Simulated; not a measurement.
# 1T-PtSSe bilayer, AA: gap against displacement field D/eps0, fitted and tested on a withheld row

System: 1T-PtSSe bilayer, AA, 2 Se, 2 Pt and 2 S in the cell. Cell as run: a = 3.647, b = 3.647, c = 44.697 Å, angles 90.0, 90.0, 120.0°, 6 atoms. From the study “The 1T-PtSSe bilayer (AA) between two gates”.

Method: plane-wave DFT, PBE-D3(BJ), built-in PAW; response to a displacement field between two gates. The program's warnings: xc potential rough in thin density. Spin-orbit coupling is left out, which matters for the bands of elements this heavy.

The smaller of the gaps on the path and on the k-mesh, counted as 0 under 0.03 eV.

Results; the value marked ? is withheld:

```
displacement field D/eps0 (V/nm)  gap (eV)
                         -1.8095    0.3668
                               0    0.3450
                         0.90476    0.3340
                          1.8095    0.3229
                          2.7143         ?
                           3.619    0.3007
```

What gap should the row at displacement field D/eps0 = 2.7143 V/nm hold? Fit a suitable law to the other rows.

**Law.** A field shifts band edges to first order where they sit on different layers and to second order through mixing, so the gap is fitted as a parabola in the field. In symbols, E_g = c0 + c1 D + c2 D², with gap in eV.

**Fit.** Least squares on 5 rows gives c0 = 0.344979, c1 = -0.012122 and c2 = -3.2002e-5.

```
displacement field D/eps0 (V/nm)  computed      fit  computed − fit
                         -1.8095    0.3668  0.36681        -0.00001
                               0    0.3450  0.34498         0.00002
                         0.90476    0.3340  0.33399         0.00001
                          1.8095    0.3229  0.32294        -0.00004
                           3.619    0.3007  0.30069         0.00001
```

The linear term is -0.0121 eV per V/nm and the quadratic one -3.2e-5 eV per (V/nm)².

**Prediction.** At displacement field D/eps0 = 2.7143 V/nm the law predicts 0.31184 eV. The computed value is 0.3118 eV, within one unit of its last digit of the prediction. The row lies between fitted rows, so this is an interpolation. The miss is of the size of the rounding of the printed values.

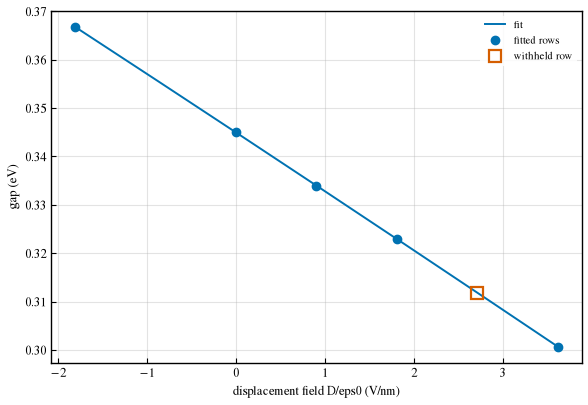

The rows, the fitted law and the withheld row.

Measured cost of this study's runs, whether or not they are used above (PBE-D3(BJ), PtSeS, 6 atoms, k-mesh 24×24×1, cutoff 420 eV), all on 4 threads of Arm Neoverse V1, shared host:

| run | runs | wall time |
| --- | --- | --- |
| SCF, bands and DOS | 3 | 1.8 to 1.9 min each |
| SCF and bands | 3 | 1.8 to 1.9 min each |

[Logs are printed without paths, hosts, clocks, repeated set-up lines and the standing remarks that a program may print on its own settings, such as how far it seeks lower states.]

[Hosts, paths, dates, database ids (printed as entryN), source tags and the programs' standing remarks are cut or masked in the printed files.]

[Maps of the electrostatic potential energy from the program leave out the sawtooth potential of an applied field or a dipole correction, so their vacuum need not be flat; planar profiles and work functions include it.]
